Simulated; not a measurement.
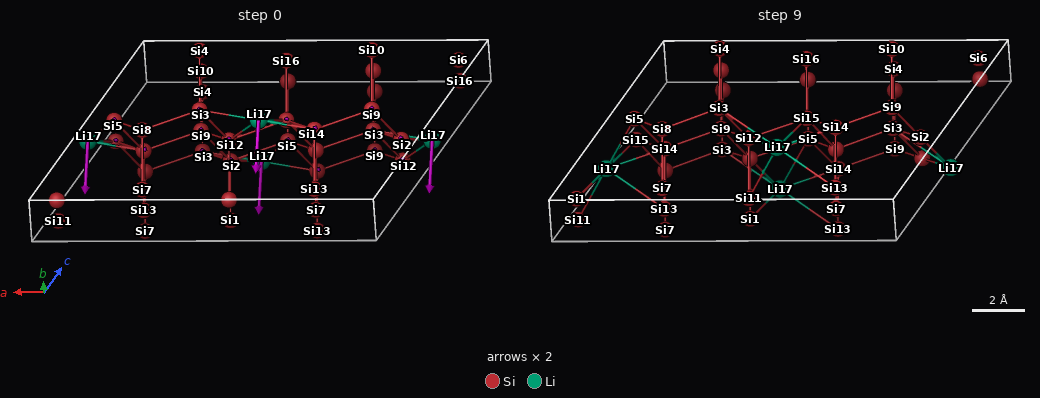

The structure of a defect cell of composition LiSi16 (cell charge +1) before (left) and after (right) a relaxation, at one scale. The purple arrows give the displacements, 2 times their true length.

A ball-and-stick model of the conventional cell (2 times the calculation's cell) (origin shifted), seen from a free direction. Lengths and directions refer to the drawn axes.

It is an interstitial Li in diamond Si. The run was meant to prepare an end point of a later path (interstitial hop) calculation, from a guessed geometry; whether the relaxed structure still is that end point isn't judged here.

Method: DFT PBEsol, scalar-relativistic, plane waves, PAW. (plane-wave cutoff 420 eV; k-point mesh 2 × 2 × 2; occupations gaussian; smearing width 0.05 eV; no spin polarisation; atoms relaxed in a fixed cell; force threshold 0.03 eV/Å; at most 60 steps)

Question: What changed between the two?

Answer: After 8 accepted moves (9 points after the start) the energy has fallen by 0.996 eV per cell of the calculation. Largest force component: 1.5 eV/Å at the start, 0.011 eV/Å at the end. 1 step only repeated the SCF at the same geometry. Li17 moves most: 1.08 Å along [−1 0 −3]. By element the largest moves are Li 1.08 Å, Si 0.10 Å. The lattice vectors keep their values. Among the contacts that change: Si10–Li17 3.519 → 2.397 Å, Si11–Li17 3.546 → 2.745 Å, Si1–Li17 3.533 → 2.745 Å, Si13–Li17 3.483 → 2.746 Å. New near contacts form: Si10–Li17 (3.52 → 2.40 Å). Among the angles between lasting bonds that change: Si3–Li17–Si14 179.4° → 126.0°, Si5–Li17–Si12 177.5° → 126.0°, Si2–Li17–Si15 177.0° → 126.0°.

Limits of the set-up: the periodic images lie only 7.7 Å apart, so the values are limited by the cell's size; the cell is charged, on a uniform background, and energies carry no finite-size correction.

The PBEsol relaxation behind this (17 atoms in its input) took 37 s on one thread of AMD EPYC 7B13 (Zen 3), with a peak memory of 0.62 GiB. Command: `dft run input.yaml --threads 1 --pin off --max-ram 3072MiB --backend cpu --events-out ev --progress --plain --runs-dir out`. The host was shared, and the program was a development build.
